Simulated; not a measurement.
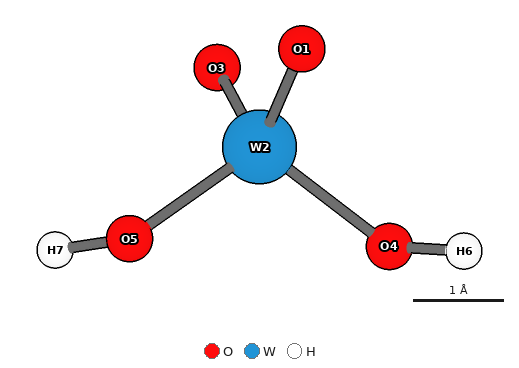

Figure 1. The structure as given in the input (ball-and-stick view, seen on its broad side; atoms are numbered from 1 in the order of the input). Sticks mark near contacts. Bond lengths as drawn: H–O 0.96 Å and O–W 1.70 to 1.88 Å.

# Single-point calculation, with input and output: WH2O4

The run: single-point calculation of WH2O4, SMILES [O]=[W](=[O])([OH])[OH]. Method and program: SVWN5/def2-SVP, RKS, core potentials def2-SVP.

The geometry comes from this level: PBE0-D4/def2-TZVP.

The input
```yaml
crystal:
  periodic: [false, false, false]
  atoms:
    - {symbol: O, position_ang: [-1.405490, 1.320440, 0.101460]}
    - {symbol: W, position_ang: [-0.074460, 0.262990, 0.223380]}
    - {symbol: O, position_ang: [0.838560, 0.682730, 1.599940]}
    - {symbol: O, position_ang: [-0.678990, -1.507810, 0.417510]}
    - {symbol: O, position_ang: [0.980910, 0.441080, -1.323670]}
    - {symbol: H, position_ang: [-1.588940, -1.793310, 0.309900]}
    - {symbol: H, position_ang: [1.928400, 0.593870, -1.328530]}
basis:
  gaussian: {orbitals: def2-SVP}
accuracy: high
output: {orbitals: {seedname: orbitals}}
hamiltonian: {xc: {name: SVWN5}}
```

Launched with:
```bash
dft run input.yaml --threads 1 --pin off --max-ram 3480MiB --events-out events.jsonl --progress --plain --runs-dir runs
```

Log
```
Functional definition: SVWN5
  name "SVWN5"
  exchange = slater_x
  correlation = vwn5_c
2166 factors; integrals over basis functions are off by at most 3.3e-9 eV
mean field evaluation 1: about -9961.0008 eV, gradient 1.2e2 eV
mean field evaluation 2: about -9655.7410 eV, gradient 3.4e2 eV
mean field evaluation 4: about -9983.2384 eV, gradient 3.0e1 eV
mean field evaluation 8: about -9984.9823 eV, gradient 8.2e-1 eV
mean field evaluation 16: about -9984.9856 eV, gradient 8.4e-4 eV
mean field -9984.98557098 eV, -366.9414516672 hartree, gradient 5.2e-8 eV, S^2 0.000000; 0 other end points of the search recorded, 0 dependent functions left out
reference -9984.98557599 eV, -366.9414518513 hartree; 24, 24 occupied and 74, 74 virtual orbitals, 2166 factors
Total energy: -9984.98557599 eV, -366.9414518513 hartree
```

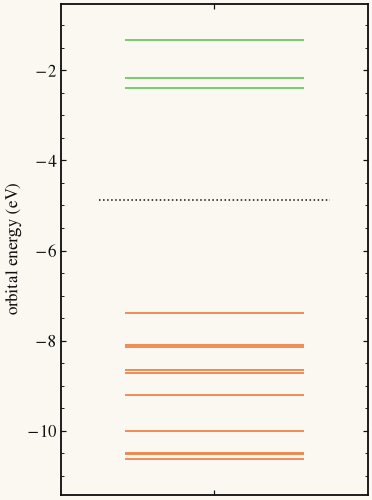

Figure 2. Orbital energies near the frontier; the dotted line parts filled from empty levels, and levels within 0.02 eV of each other stand side by side. Highest filled −7.38 eV, lowest empty −2.39 eV, 4.99 eV apart.

Results in brief

| quantity | value |
| --- | --- |
| outcome | converged |
| total energy | −366.941452 hartree |
| basis functions | 98 |
| SCF solution under orbital rotations | stable |
| HOMO | −7.38 eV |
| LUMO | −2.39 eV |
| hardware | 1 thread of Arm Neoverse V1, 24 GiB of memory available, shared host |
| wall time | 6.6 s |
| peak memory | 0.27 GiB |
